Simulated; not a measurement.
# Nudged elastic band of C2H8AlCl

C2H8AlCl, computed with RKS PBE-D4/def2-SVP.

It belongs to a series of runs on one base structure; here: band between the two ends.

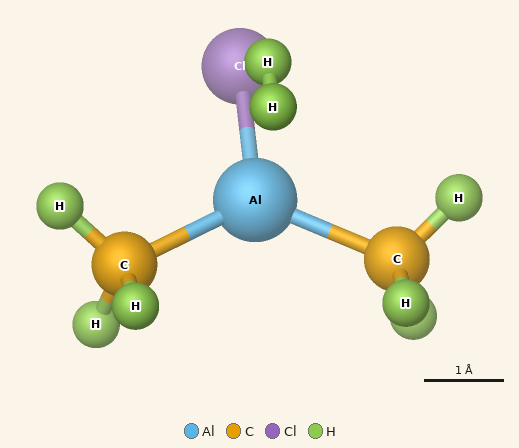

The input geometry (ball-and-stick view, seen at an oblique angle). Sticks mark near contacts. Bond lengths as drawn: Al–C 1.96 Å, Al–Cl 2.15 Å, C–H 1.11 Å and H–H 0.77 Å.

### Input file
```yaml
crystal:
  periodic: [false, false, false]
  atoms:
    - { symbol: Al, position_ang: [-0.163359, 0.513425, 0.166105] }
    - { symbol: C, position_ang: [1.657191, 0.118993, 0.768209] }
    - { symbol: C, position_ang: [-0.901989, 0.067687, -1.591267] }
    - { symbol: Cl, position_ang: [-1.339994, 1.801929, 1.418093] }
    - { symbol: H, position_ang: [-0.92401, -1.574737, 1.025229] }
    - { symbol: H, position_ang: [-1.313371, -1.056961, 1.448858] }
    - { symbol: H, position_ang: [2.349915, 0.922998, 0.436242] }
    - { symbol: H, position_ang: [1.730784, 0.069139, 1.873903] }
    - { symbol: H, position_ang: [2.044889, -0.832556, 0.347415] }
    - { symbol: H, position_ang: [-2.010647, 0.026899, -1.583591] }
    - { symbol: H, position_ang: [-0.516767, -0.901036, -1.97555] }
    - { symbol: H, position_ang: [-0.612643, 0.84422, -2.333747] }
basis:
  gaussian: { orbitals: def2-SVP }
hamiltonian:
  xc: pbe
  dispersion: d4
neb:
  order_check: false
  images: 5
  f_tol: 0.05
  max_iterations: 60
  spring: { min: 2.0, max: 10.0 }
  final_atoms:
    - { symbol: Al, position_ang: [-1.19506541, 0.28505439, 0.40386781] }
    - { symbol: C, position_ang: [1.54464307, -0.32700155, 0.846538] }
    - { symbol: C, position_ang: [-0.94946335, 0.00032513, -1.51434829] }
    - { symbol: Cl, position_ang: [-1.15613342, 2.30381867, 1.12162736] }
    - { symbol: H, position_ang: [0.77082347, -1.11140823, 0.98177987] }
    - { symbol: H, position_ang: [-1.71175952, -0.80266272, 1.44927249] }
    - { symbol: H, position_ang: [1.13585811, 0.69932434, 0.96840326] }
    - { symbol: H, position_ang: [2.30191244, -0.47374702, 1.63925781] }
    - { symbol: H, position_ang: [2.00285572, -0.42586262, -0.15372603] }
    - { symbol: H, position_ang: [-1.88961599, 0.24725426, -2.05511831] }
    - { symbol: H, position_ang: [-0.69644245, -1.05295222, -1.75760707] }
    - { symbol: H, position_ang: [-0.15761367, 0.65785759, -1.93004789] }
  initial_path:
    images:
      - { positions_ang: [[-0.163359, 0.513425, 0.166105], [1.657191, 0.118993, 0.768209], [-0.901989, 0.067687, -1.591267], [-1.339994, 1.801929, 1.418093], [-0.92401, -1.574737, 1.025229], [-1.313371, -1.056961, 1.448858], [2.349915, 0.922998, 0.436242], [1.730784, 0.069139, 1.873903], [2.044889, -0.832556, 0.347415], [-2.010647, 0.026899, -1.583591], [-0.516767, -0.901036, -1.97555], [-0.612643, 0.84422, -2.333747]] }
      - { positions_ang: [[-0.35609687, 0.47375127, 0.1962338], [1.5677812, 0.03578853, 0.81428212], [-0.93551531, 0.07820885, -1.61889057], [-1.37964363, 1.80541016, 1.44490001], [-0.55644281, -1.31682639, 1.06259275], [-1.09487219, -1.13846291, 1.4047127], [2.13092052, 0.89568133, 0.4473459], [1.74240734, 0.01493888, 1.89305803], [2.02173483, -0.84694892, 0.35418403], [-1.93815143, 0.2552757, -1.76140306], [-0.76438384, -0.91657938, -1.93416038], [-0.43773881, 0.65976287, -2.30295634]] }
      - { positions_ang: [[-0.54883475, 0.43407755, 0.22636261], [1.4783714, -0.04741593, 0.86035524], [-0.96904161, 0.08873069, -1.64651414], [-1.41929325, 1.80889133, 1.47170701], [-0.18887562, -1.05891578, 1.09995651], [-0.87637339, -1.21996482, 1.36056741], [1.91192604, 0.86836467, 0.4584498], [1.75403069, -0.03926124, 1.91221306], [1.99858065, -0.86134184, 0.36095305], [-1.86565586, 0.48365239, -1.93921512], [-1.01200068, -0.93212276, -1.89277076], [-0.26283461, 0.47530574, -2.27216568]] }
      - { positions_ang: [[-0.74157262, 0.39440382, 0.25649141], [1.38896159, -0.1306204, 0.90642836], [-1.00256792, 0.09925254, -1.6741377], [-1.45894288, 1.81237249, 1.49851402], [0.17869157, -0.80100518, 1.13732026], [-0.65787458, -1.30146673, 1.31642211], [1.69293156, 0.841048, 0.4695537], [1.76565403, -0.09346136, 1.93136809], [1.97542648, -0.87573475, 0.36772208], [-1.7931603, 0.71202909, -2.11702718], [-1.25961752, -0.94766614, -1.85138114], [-0.08793042, 0.29084861, -2.24137502]] }
      - { positions_ang: [[-0.89273688, 0.35795401, 0.30561688], [1.44085542, -0.19608078, 0.88646491], [-0.98486639, 0.06627673, -1.62087457], [-1.3580064, 1.97618788, 1.37288513], [0.37606887, -0.90447286, 1.08547347], [-1.00916956, -1.13519873, 1.36070557], [1.50724041, 0.79380678, 0.63583689], [1.94440684, -0.22022324, 1.833998], [1.98456956, -0.72577737, 0.19390604], [-1.82531219, 0.55710414, -2.09639089], [-1.0718925, -0.9827615, -1.82012312], [-0.11115817, 0.41318493, -2.13759931]] }
      - { positions_ang: [[-1.04390115, 0.3215042, 0.35474235], [1.49274925, -0.26154117, 0.86650145], [-0.96716487, 0.03330093, -1.56761143], [-1.25706991, 2.14000328, 1.24725625], [0.57344617, -1.00794054, 1.03362667], [-1.36046454, -0.96893072, 1.40498903], [1.32154926, 0.74656556, 0.80212007], [2.12315964, -0.34698513, 1.7366279], [1.99371264, -0.57582, 0.02009001], [-1.85746409, 0.4021792, -2.0757546], [-0.88416748, -1.01785686, -1.7888651], [-0.13438592, 0.53552126, -2.0338236]] }
      - { positions_ang: [[-1.19506541, 0.28505439, 0.40386781], [1.54464307, -0.32700155, 0.846538], [-0.94946335, 0.00032513, -1.51434829], [-1.15613342, 2.30381867, 1.12162736], [0.77082347, -1.11140823, 0.98177987], [-1.71175952, -0.80266272, 1.44927249], [1.13585811, 0.69932434, 0.96840326], [2.30191244, -0.47374702, 1.63925781], [2.00285572, -0.42586262, -0.15372603], [-1.88961599, 0.24725426, -2.05511831], [-0.69644245, -1.05295222, -1.75760707], [-0.15761367, 0.65785759, -1.93004789]] }
```

Run as:
```bash
dft run input.yaml --threads 2 --pin off --max-ram 3072MiB --backend cpu --events-out ev --progress --plain --runs-dir out
```

### Log
```
Engine: dft, aarch64-unknown-linux-gnu
Functional definition: PBE
  parameter kappa = 0.804
  parameter beta = 0.06672455060314922
  exchange = pbe_x(kappa = kappa, mu = beta*pi^2/3)
  correlation = pbe_c(beta = beta)
1168 factors; their error is unknown
mean field evaluation 1: about -21291.3389 eV, gradient 7.6e1 eV
mean field evaluation 2: about -21271.8104 eV, gradient 1.0e2 eV
mean field evaluation 4: about -21305.7751 eV, gradient 6.3e0 eV
mean field evaluation 8: about -21305.8866 eV, gradient 3.4e-2 eV
mean field evaluation 16: about -21305.8352 eV, gradient 6.5e-5 eV
mean field -21305.83522519 eV, -782.9750029121 hartree, gradient 6.5e-5 eV, S^2 0.000000; 0 other end points of the search recorded, 0 dependent functions left out
the calculation of the forces begins
reference -21305.83526293 eV, -782.9750042988 hartree; 25, 25 occupied and 79, 79 virtual orbitals, 1168 factors
1168 factors; their error is unknown
mean field evaluation 32: about -21306.1158 eV, gradient 1.5e-4 eV
mean field -21306.11584037 eV, -782.9853153296 hartree, gradient 2.3e-5 eV, S^2 0.000000; 0 other end points of the search recorded, 0 dependent functions left out
[... from here on the field's lines of each further geometry are left out, up to the last ...]
NEB iter   1: max|band force component| = 5.672e0 eV/Å  barrier→ = 1.5844 eV  barrier← = 1.8596 eV  Δτ_max = 0.2000 Å  (183 SCF iters)
NEB iter   2: max|band force component| = 1.311e0 eV/Å  barrier→ = 1.0635 eV  barrier← = 1.3387 eV  Δτ_max = 0.1985 Å  (137 SCF iters)
NEB iter   3: max|band force component| = 4.035e-1 eV/Å  barrier→ = 1.0443 eV  barrier← = 1.3195 eV  CI = image 3  Δτ_max = 0.1970 Å  (137 SCF iters)
NEB iter   4: max|band force component| = 2.034e-1 eV/Å  barrier→ = 1.0323 eV  barrier← = 1.3075 eV  CI = image 3  Δτ_max = 0.0717 Å  (136 SCF iters)
NEB iter   5: max|band force component| = 1.395e-1 eV/Å  barrier→ = 1.0278 eV  barrier← = 1.3030 eV  CI = image 3  Δτ_max = 0.1208 Å  (135 SCF iters)
NEB iter   6: max|band force component| = 1.053e-1 eV/Å  barrier→ = 1.0240 eV  barrier← = 1.2992 eV  CI = image 3  Δτ_max = 0.1592 Å  (135 SCF iters)
NEB iter   7: max|band force component| = 1.486e-1 eV/Å  barrier→ = 1.0174 eV  barrier← = 1.2925 eV  CI = image 3  Δτ_max = 0.0801 Å  (133 SCF iters)
NEB iter   8: max|band force component| = 9.372e-2 eV/Å  barrier→ = 1.0126 eV  barrier← = 1.2877 eV  CI = image 3  Δτ_max = 0.0802 Å  (135 SCF iters)
NEB iter   9: max|band force component| = 7.908e-2 eV/Å  barrier→ = 1.0089 eV  barrier← = 1.2841 eV  CI = image 3  Δτ_max = 0.0802 Å  (135 SCF iters)
NEB iter  10: max|band force component| = 6.961e-2 eV/Å  barrier→ = 1.0065 eV  barrier← = 1.2817 eV  CI = image 3  Δτ_max = 0.0769 Å  (134 SCF iters)
the calculation of the forces begins
reference -21305.84082711 eV, -782.9752087789 hartree; 25, 25 occupied and 79, 79 virtual orbitals, 1168 factors
1168 factors; their error is unknown
mean field -21304.82437884 eV, -782.9378549939 hartree, gradient 1.7e-5 eV, S^2 0.000000; 1 other end points of the search recorded, 0 dependent functions left out
the calculation of the forces begins
reference -21304.82441777 eV, -782.9378564243 hartree; 25, 25 occupied and 79, 79 virtual orbitals, 1168 factors
NEB iter  11: max|band force component| = 3.904e-2 eV/Å  barrier→ = 1.0053 eV  barrier← = 1.2805 eV  CI = image 3  Δτ_max = 0.0000 Å  (273 SCF iters)
```

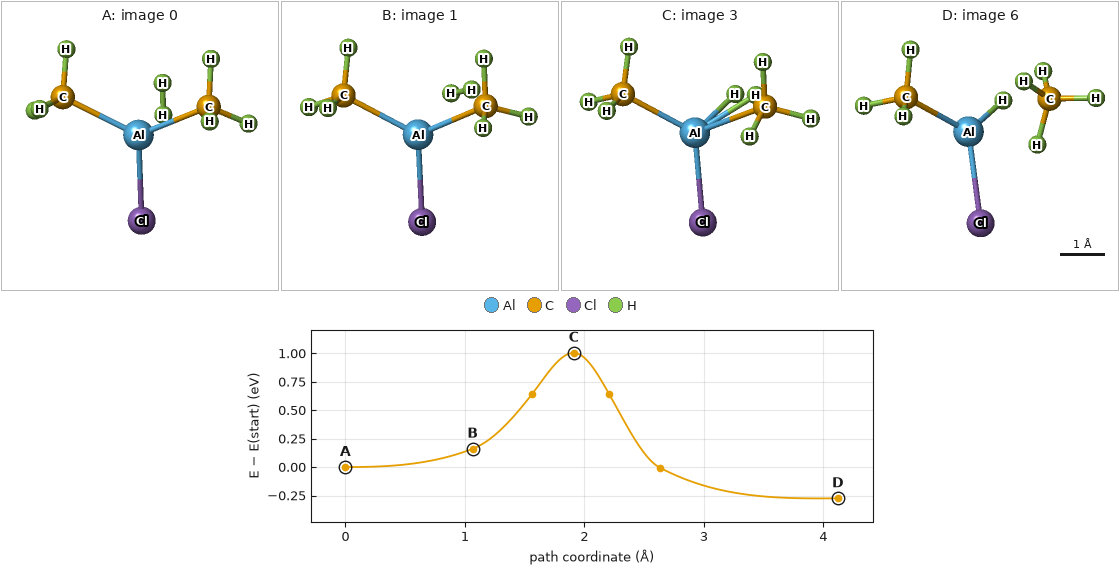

Images of the last band (counted from 0; ball-and-stick, seen at a tilt) above the energy along the path; the line is a cubic interpolation that uses the forces. The highest image is number 3, 1.005 eV above the start and 1.281 eV above the end (the climbing image); the end lies 0.275 eV below the start. The path is 4.12 Å long. The band converged in 11 iterations.

```
Total energy: -21305.05150154 eV, -782.9462015992 hartree
Atom 0 at    -0.620192     0.336928     0.286631 Å, force     0.007749    -0.005996    -0.005169 eV/Å
Atom 1 at     1.368580    -0.170248     0.855796 Å, force    -0.005045     0.008304    -0.014887 eV/Å
Atom 2 at    -0.936892     0.060842    -1.615802 Å, force     0.018032     0.008410     0.039118 eV/Å
Atom 3 at    -1.244787     2.052215     1.383239 Å, force    -0.002857     0.000724     0.001274 eV/Å
Atom 4 at     0.080976    -0.853620     1.224886 Å, force     0.000512     0.008660     0.005547 eV/Å
Atom 5 at    -0.971055    -1.091648     1.251376 Å, force    -0.015389    -0.004824    -0.000437 eV/Å
Atom 6 at     1.728106     0.811370     0.466651 Å, force     0.002289     0.000396     0.005838 eV/Å
Atom 7 at     1.723204    -0.217338     1.904995 Å, force     0.003082    -0.005251     0.002150 eV/Å
Atom 8 at     1.860088    -0.963577     0.258508 Å, force     0.006649    -0.000374    -0.000291 eV/Å
Atom 9 at    -2.012470     0.150467    -1.868452 Å, force    -0.003991    -0.002212    -0.006561 eV/Å
Atom 10 at    -0.586738    -0.939984    -1.941443 Å, force    -0.005736    -0.000719    -0.014459 eV/Å
Atom 11 at    -0.388820     0.824593    -2.206485 Å, force    -0.005296    -0.007117    -0.012124 eV/Å
Dipole moment:     0.332738    -0.313662    -0.188334 e Å
this run last wrote the band of iteration 11 to [file]
```

### The last band as extended XYZ (Å, eV, eV/Å)
```
12
Properties=species:S:1:pos:R:3:forces:R:3 image=0 energy=-21306.05681
Al   -0.1634    0.5134    0.1661   -0.0008   0.0030   0.0003
C     1.6572    0.1190    0.7682    0.0006   0.0036   0.0024
C    -0.9020    0.0677   -1.5913    0.0072   0.0014  -0.0194
Cl   -1.3400    1.8019    1.4181    0.0022  -0.0068  -0.0027
H    -0.9240   -1.5747    1.0252    0.0013   0.0020   0.0001
H    -1.3134   -1.0570    1.4489   -0.0022   0.0015   0.0010
H     2.3499    0.9230    0.4362   -0.0004  -0.0014   0.0001
H     1.7308    0.0691    1.8739    0.0006  -0.0010  -0.0013
H     2.0449   -0.8326    0.3474   -0.0011  -0.0011   0.0001
H    -2.0106    0.0269   -1.5836    0.0106  -0.0025  -0.0015
H    -0.5168   -0.9010   -1.9755   -0.0104   0.0161   0.0066
H    -0.6126    0.8442   -2.3337   -0.0077  -0.0148   0.0144
12
Properties=species:S:1:pos:R:3:forces:R:3 image=1 energy=-21305.89541
Al   -0.3417    0.4811    0.2155    0.1318   0.0694  -0.0277
C     1.4812    0.0093    0.7693    0.0968   0.1227  -0.0532
C    -0.9448    0.0717   -1.5992    0.0281   0.0350   0.0163
Cl   -1.3435    1.9668    1.3849   -0.0522  -0.0402  -0.0225
H    -0.3237   -1.1772    1.3644   -0.2321  -0.2069   0.0911
H    -1.0988   -1.2681    1.2971   -0.1374  -0.1045   0.0226
H     2.0962    0.8802    0.4651    0.2682   0.0259   0.0025
H     1.6490   -0.1370    1.8570   -0.0389   0.0692  -0.0305
H     1.8741   -0.8815    0.2337    0.0155   0.0504  -0.0144
H    -2.0281    0.1623   -1.8097   -0.0135   0.0040   0.0611
H    -0.5944   -0.9266   -1.9362   -0.0252   0.0001   0.0100
H    -0.4254    0.8190   -2.2419   -0.0413  -0.0252  -0.0554
12
Properties=species:S:1:pos:R:3:forces:R:3 image=2 energy=-21305.41703
Al   -0.4807    0.3963    0.2589    0.5795   0.2599  -0.1108
C     1.3958   -0.0957    0.8126    0.1098   0.3058  -0.1866
C    -0.9456    0.0613   -1.6075   -0.0246  -0.0125   0.0534
Cl   -1.2777    2.0221    1.3899   -0.1029  -0.0894  -0.0077
H    -0.1245   -0.9831    1.2841   -0.8573  -0.5122   0.2638
H    -0.9620   -1.1588    1.2825    0.0361  -0.2420   0.1494
H     1.8559    0.8467    0.4602    0.5358   0.1380  -0.0457
H     1.6832   -0.2010    1.8826   -0.1562   0.0815  -0.0968
H     1.8539   -0.9358    0.2465   -0.0324   0.1011  -0.0417
H    -2.0182    0.1551   -1.8639   -0.0337   0.0050   0.0240
H    -0.5847   -0.9327   -1.9444   -0.0185   0.0014  -0.0012
H    -0.3954    0.8256   -2.2017   -0.0355  -0.0365  -0.0001
12
Properties=species:S:1:pos:R:3:forces:R:3 image=3 energy=-21305.05146
Al   -0.6202    0.3369    0.2866    0.0077  -0.0060  -0.0052
C     1.3686   -0.1702    0.8558   -0.0050   0.0083  -0.0149
C    -0.9369    0.0608   -1.6158    0.0180   0.0084   0.0391
Cl   -1.2448    2.0522    1.3832   -0.0029   0.0007   0.0013
H     0.0810   -0.8536    1.2249    0.0005   0.0087   0.0055
H    -0.9711   -1.0916    1.2514   -0.0154  -0.0048  -0.0004
H     1.7281    0.8114    0.4667    0.0023   0.0004   0.0058
H     1.7232   -0.2173    1.9050    0.0031  -0.0053   0.0022
H     1.8601   -0.9636    0.2585    0.0066  -0.0004  -0.0003
H    -2.0125    0.1505   -1.8685   -0.0040  -0.0022  -0.0066
H    -0.5867   -0.9400   -1.9414   -0.0057  -0.0007  -0.0145
H    -0.3888    0.8246   -2.2065   -0.0053  -0.0071  -0.0121
12
Properties=species:S:1:pos:R:3:forces:R:3 image=4 energy=-21305.41740
Al   -0.7391    0.3002    0.3086   -0.8288  -0.3053   0.1304
C     1.3785   -0.2268    0.8828    0.0265  -0.3584   0.2343
C    -0.9388    0.0645   -1.6136    0.0732   0.0585  -0.0026
Cl   -1.2000    2.0896    1.3704    0.1033   0.1079  -0.0384
H     0.2773   -0.7582    1.1853    1.3295   0.6023  -0.3022
H    -1.0566   -1.0490    1.2422   -0.6001   0.1610  -0.1634
H     1.6540    0.7727    0.4585   -0.5654  -0.1750   0.0741
H     1.7767   -0.2250    1.9111    0.2842  -0.0471   0.1149
H     1.8703   -0.9928    0.2582    0.1256  -0.0919   0.0366
H    -2.0191    0.1544   -1.8582    0.0352  -0.0016  -0.0261
H    -0.6086   -0.9470   -1.9292    0.0008   0.0164  -0.0061
H    -0.3947    0.8175   -2.2162    0.0158   0.0331  -0.0516
12
Properties=species:S:1:pos:R:3:forces:R:3 image=5 energy=-21306.06097
Al   -0.9265    0.2569    0.3373   -0.4070  -0.0986   0.0513
C     1.4698   -0.2743    0.9056    0.1629  -0.1055   0.0820
C    -0.9594    0.0758   -1.6041   -0.0138   0.0296   0.0154
Cl   -1.1459    2.1285    1.3448    0.0598   0.0567  -0.0695
H     0.4632   -0.7168    1.1609    0.3837   0.0937  -0.0490
H    -1.2561   -1.0240    1.2467   -0.4440   0.0343  -0.0178
H     1.5329    0.7344    0.4487   -0.2720  -0.0665   0.0192
H     1.9324   -0.2227    1.9052    0.2923   0.0100   0.0223
H     1.9566   -1.0118    0.2466    0.1969  -0.0153   0.0071
H    -2.0334    0.1602   -1.8824    0.0122   0.0003  -0.0960
H    -0.6285   -0.9376   -1.9153    0.0113   0.0293   0.0016
H    -0.4050    0.8315   -2.1941    0.0177   0.0320   0.0331
12
Properties=species:S:1:pos:R:3:forces:R:3 image=6 energy=-21306.33199
Al   -1.1951    0.2851    0.4039   -0.0041  -0.0002   0.0008
C     1.5446   -0.3270    0.8465   -0.0007  -0.0031  -0.0083
C    -0.9495    0.0003   -1.5143    0.0062   0.0033  -0.0139
Cl   -1.1561    2.3038    1.1216    0.0020  -0.0014  -0.0003
H     0.7708   -1.1114    0.9818   -0.0025   0.0041   0.0004
H    -1.7118   -0.8027    1.4493   -0.0016   0.0002  -0.0011
H     1.1359    0.6993    0.9684    0.0022  -0.0068   0.0012
H     2.3019   -0.4737    1.6393    0.0010   0.0048  -0.0026
H     2.0029   -0.4259   -0.1537    0.0011   0.0013   0.0084
H    -1.8896    0.2473   -2.0551    0.0156  -0.0083   0.0101
H    -0.6964   -1.0530   -1.7576   -0.0051   0.0173   0.0014
H    -0.1576    0.6579   -1.9300   -0.0141  -0.0114   0.0039
```

### Results in brief

| quantity | value |
| --- | --- |
| outcome | converged |
| highest image above the start | 1.005 eV |
| highest image above the end | 1.280 eV |
| hardware | 2 threads of Arm Neoverse V2, 24 GiB of memory available, shared host |
| wall time | 96 s (CPU time 3.1 min) |
| peak memory | 0.14 GiB |

### Remarks

Whether the highest image is a saddle point, and of what order, was not checked.
